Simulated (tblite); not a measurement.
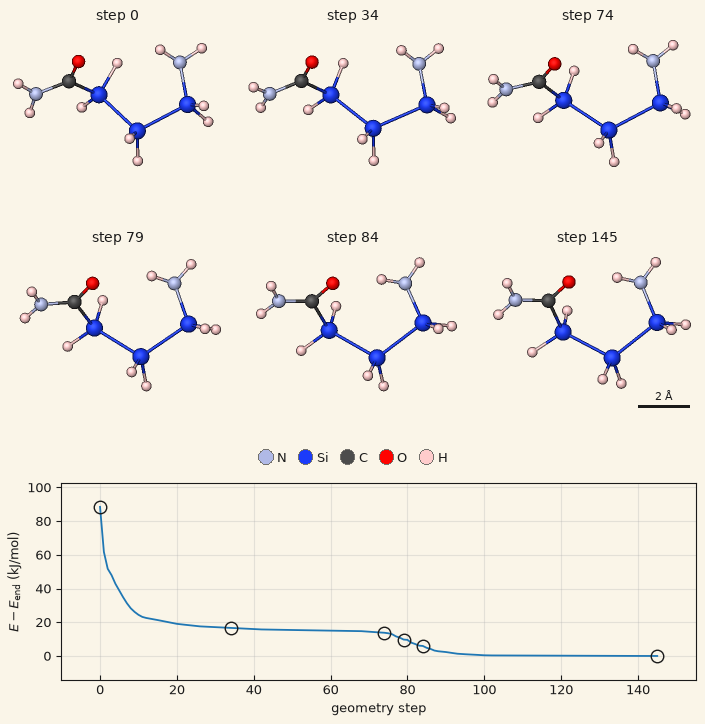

Frames of a relaxation of CH10N2OSi3, marked on the history of the run. The picture is a ball-and-stick view, seen face on.

These are results of GFN2-xTB geometry optimisation, gas phase (tblite), not measurements. 

### Describe the path.

Over 145 geometry steps the energy falls by 88.5 kJ/mol. The atom that moves furthest after the best rigid fit is an H atom (1.70 Å). Largest moves by element: H 1.70 Å, O 1.02 Å, N 0.74 Å, Si 0.72 Å, C 0.46 Å. Some distances before and after: C–Si 1.825 → 1.919 Å, Si–Si 2.223 → 2.315 Å, Si–Si 2.243 → 2.315 Å, N–Si 1.780 → 1.714 Å. Bond angles that change, for instance: H–Si–H 113.7° → 102.2°, Si–Si–Si 107.3° → 116.4°, C–Si–H 112.1° → 103.6°. Among other motions, groups turn about Si–Si by about 60°, C–Si by about 30°. The run took 1 s on 1 thread of Intel(R) Xeon(R) 6975P-C, with other jobs on the host. From step 0 to 34: an H atom moves most (0.50 Å), energy −71.9 kJ/mol. From step 34 to 74: an H atom moves most (0.46 Å), energy −2.83 kJ/mol. From step 74 to 79: an H atom moves most (0.56 Å), energy −4.03 kJ/mol. From step 79 to 84: an H atom moves most (0.31 Å), energy −3.80 kJ/mol. From step 84 to 145: an H atom moves most (0.34 Å), energy −5.95 kJ/mol.

```
step  E − E(0), kJ/mol
   0              0.00
   1            -26.72
   2            -36.74
   3            -40.51
   4            -45.62
   5            -49.61
   6            -53.59
   7            -57.19
   8            -60.19
   9            -62.33
  10            -64.05
  17            -68.02
  24            -70.47
  31            -71.53
  38            -72.27
  46            -72.92
  53            -73.17
  60            -73.39
  67            -73.64
  74            -74.69
  81            -80.58
  88            -85.67
  95            -87.43
 102            -88.15
 109            -88.22
 117            -88.28
 124            -88.34
 131            -88.40
 138            -88.44
 145            -88.47
```
